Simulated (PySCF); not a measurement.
# Excited-state calculation of C$_{2}$H$_{10}$O$_{3}$Si$_{2}$

- system: C$_{2}$H$_{10}$O$_{3}$Si$_{2}$
- method: TDA B97-2/def2-SVPD, vertical, gas phase, core orbitals frozen in the response (PySCF 2.14.0)

The geometry comes from this level: GFN2-xTB. It belongs to a series of runs on one base structure; here: B97-2/def2-SVPD; 1 states, TDA; conv 1e-06; aux def2-qzvpp-jkfit.

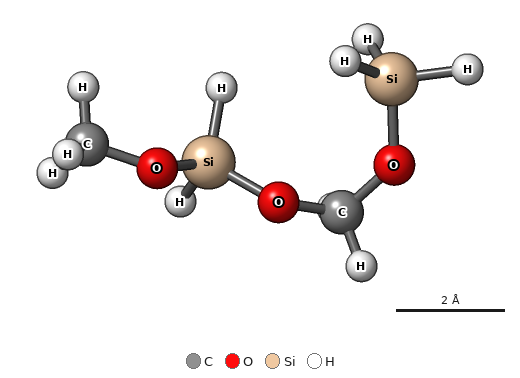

**Figure 1.** The structure (ball-and-stick view, seen at a tilt). Bond lengths as drawn: C–H 1.09 to 1.10 Å, C–O 1.37 to 1.39 Å, H–Si 1.46 to 1.47 Å and O–Si 1.61 to 1.63 Å.

### Input
```
{"job": {"kind": "uv", "xc": "B97-2", "basis": "def2-SVPD", "nstates": 1, "ntriplets": 0, "tda": true, "scf": {"conv": 1e-06, "aux": "def2-qzvpp-jkfit"}}, "charge": 0, "multiplicity": 1}
C     -2.968647     1.202098     0.725967
O     -1.799489     0.466442     0.894702
Si    -0.953627    -0.261134    -0.262724
O      0.198594    -0.935625     0.649024
C      1.244205    -1.685388     0.174405
O      2.427328    -0.995980     0.107873
Si     2.760879     0.520666    -0.374541
H     -3.265170     1.595912     1.698520
H     -2.812004     2.031463     0.032575
H     -3.769363     0.571953     0.331828
H     -0.438545     0.689221    -1.253313
H     -1.722940    -1.299465    -0.960756
H      1.005868    -2.090402    -0.823420
H      1.397983    -2.525337     0.867962
H      2.395224     0.716928    -1.783431
H      4.200852     0.473155    -0.169796
H      2.091852     1.537523     0.434138
```

The first line tells a small driver script what to run in PySCF; the rest is the geometry in Å.

Machine: 1 CPU thread, shared host.

Launch command:
```bash
OMP_NUM_THREADS=1 python <driver script> task.json out
```

### Output
```
final grid: 133616 points
cycle   1  E = -886.2707002125  dE =  9.264e-01  |g| = 1.055e+00  |ddm| = 5.542e+00
cycle   2  E = -885.8710545266  dE =  3.996e-01  |g| = 1.766e+00  |ddm| = 3.277e+00
cycle   3  E = -886.4754683244  dE = -6.044e-01  |g| = 9.093e-02  |ddm| = 2.131e+00
cycle   4  E = -886.4767408122  dE = -1.272e-03  |g| = 5.712e-02  |ddm| = 1.885e-01
cycle   5  E = -886.4773421891  dE = -6.014e-04  |g| = 1.261e-02  |ddm| = 6.633e-02
cycle   6  E = -886.4773701522  dE = -2.796e-05  |g| = 3.972e-03  |ddm| = 1.766e-02
cycle   7  E = -886.4773737110  dE = -3.559e-06  |g| = 4.672e-04  |ddm| = 4.904e-03
cycle   8  E = -886.4773737601  dE = -4.912e-08  |g| = 1.886e-04  |ddm| = 1.098e-03
converged SCF energy = -886.4773737601

Static polarisability (au): isotropic 85.526, principal 75.141 82.860 98.578

Singlet excitations
state   eV       nm        f      main configurations
  1   6.8051    182.2   0.00839   H->L 0.91
```

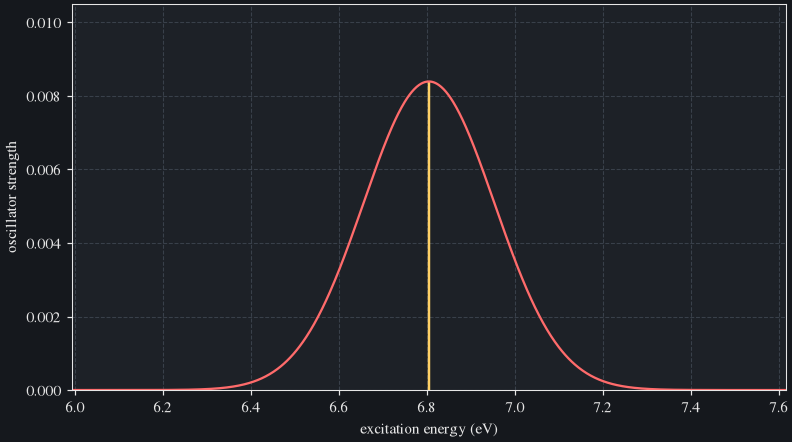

**Figure 2.** Computed excitations as sticks (degenerate states added up, dark ones marked on the axis), with a Gaussian envelope of 0.35 eV full width at half maximum, scaled to the tallest. Of the 1 states the lowest lies at 6.81 eV (f = 0.008); the strongest line is at 6.81 eV, or 182 nm (f = 0.008).

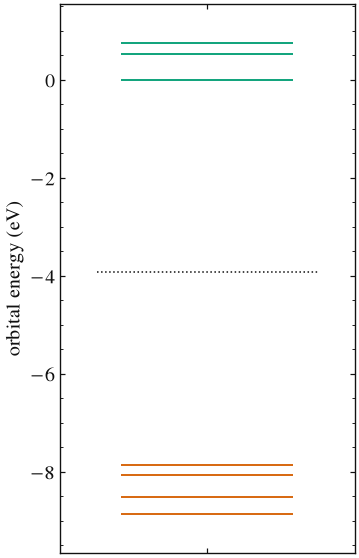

**Figure 3.** Orbital energies near the frontier; the dotted line parts filled from empty levels, and levels within 0.02 eV of each other stand side by side. Highest filled −7.86 eV, lowest empty −0.01 eV, 7.85 eV apart.

### Results in brief

| quantity | value |
| --- | --- |
| outcome | converged |
| total energy | −886.477374 hartree |
| HOMO | −7.85 eV |
| LUMO | −0.01 eV |
| dipole moment | 2.18 D |
| mean polarisability | 85.53 a.u. |
| lowest excitation | 6.81 eV |
| wall time | 21 s |
| peak memory | 1.1 GiB |

Settings chosen away from the usual ones: B97-2/def2-SVPD; 1 states, TDA; conv 1e-06; aux def2-qzvpp-jkfit.

Hardware: one thread of AMD EPYC 7B13. The machine was shared with other jobs.
